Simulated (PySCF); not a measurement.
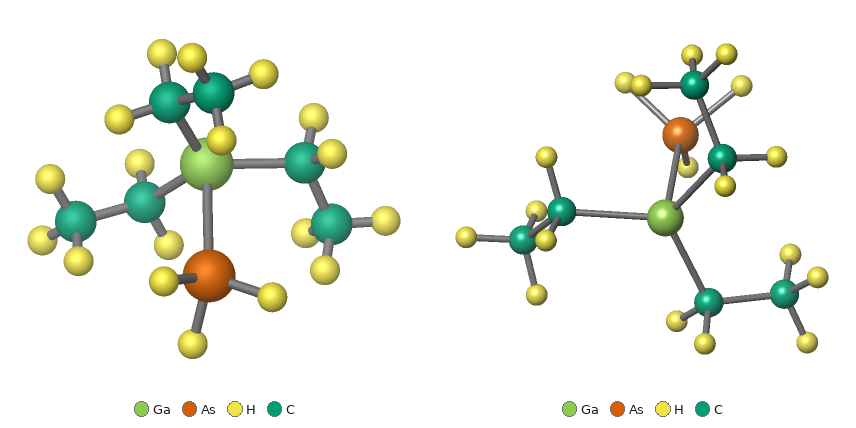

Simulated data, not a measurement (program: PySCF).

Two views of one molecule.

Which formula does it have?

C₆H₁₈AsGa, 26 atoms: 6 carbon, 18 hydrogen, 1 arsenic and 1 gallium.

How many bonds of each kind are drawn?

15 C–H, 3 C–C, 3 C–Ga, 3 As–H, 1 As–Ga. Sticks follow a distance rule.

Cost: the PBE0-D3(BJ)/def2-SVP geometry optimisation behind this (26 atoms in its input) took 9.8 min on 2 threads of Intel Xeon Platinum 8175M, with a peak memory of 1.7 GiB. The host was shared, so the time is rough.
